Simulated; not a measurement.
# Breaking a chain at one bond: linear Hf chain

Runs of a linear Hf chain, by LDA; each point is a run of its own. Spin–orbit coupling is left out. Both spins are treated alike. The vertical scale is logarithmic.

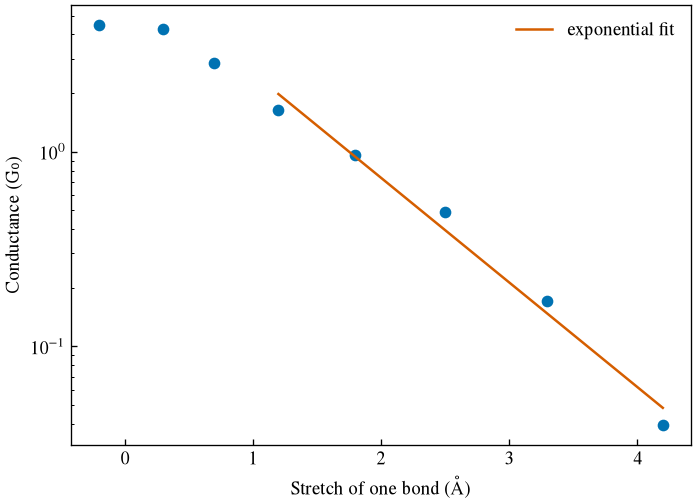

With the bond near its usual length the chain conducts 4.47 G₀; stretched by 4.2 Å it has 0.040 G₀ left. Beyond 0.9 Å of stretch the conductance falls by a factor e for every 0.81 Å, which is a decay of β = 1.24 per Å.

| Stretch of one bond (Å) | Conductance (G₀) |
| --- | --- |
| −0.2 | 4.47 |
| 0.3 | 4.24 |
| 0.7 | 2.87 |
| 1.2 | 1.65 |
| 1.8 | 0.963 |
| 2.5 | 0.491 |
| 3.3 | 0.170 |
| 4.2 | 0.0396 |

Values given without a source come from calculations.

Measured cost of this study's runs, whether or not they are used above (SCF, transmission and DOS, LDA, Hf, 12 atoms, k-mesh 1×1×4, cutoff 420 eV): 8 runs, 47 to 64 s each, on 4 threads of Intel Xeon Platinum 8375C at 2.90GHz (Ice Lake), shared host.
